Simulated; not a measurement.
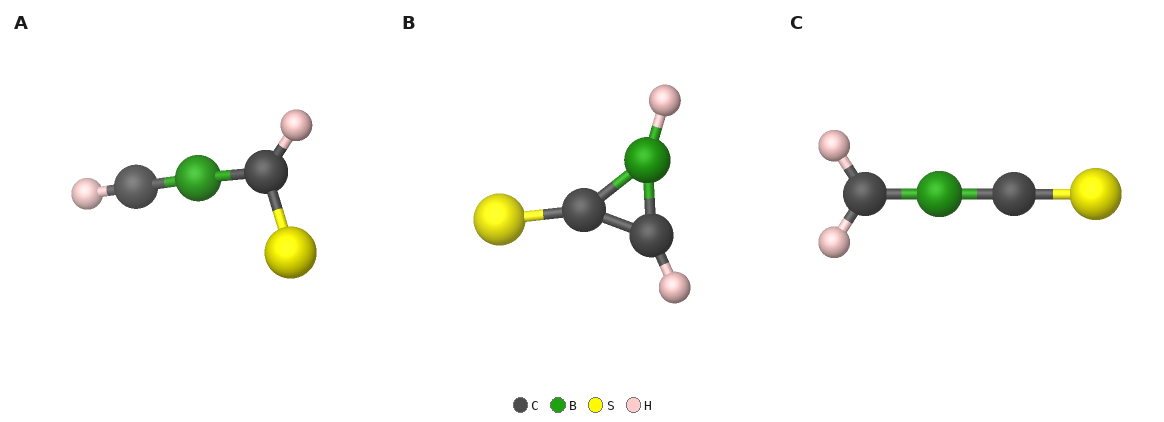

3 stationary structures of one formula. State: neutral, doublet. Geometries: PBE0-D4/def2-TZVP. Electronic energies: UHF-CCSD(T) (frozen core)/def2-TZVPP, without zero-point energy. No frequency run is at hand to confirm each as a minimum.

**Which is lowest in energy, and by how much?**

B is lowest (Cs); C lies 0.291 eV above it, A lies 1.682 eV above it (Cs).

The determinant isn't a pure spin state (⟨S²⟩ up to 1.43).

Run times: 3 timed runs behind this (CCSD(T)/def2-TZVPP; inputs of 6 atoms) took 39 s to 2.1 min of wall time each, on 2 threads of Arm Neoverse V1. The hosts were shared with other jobs. The program was a development build.
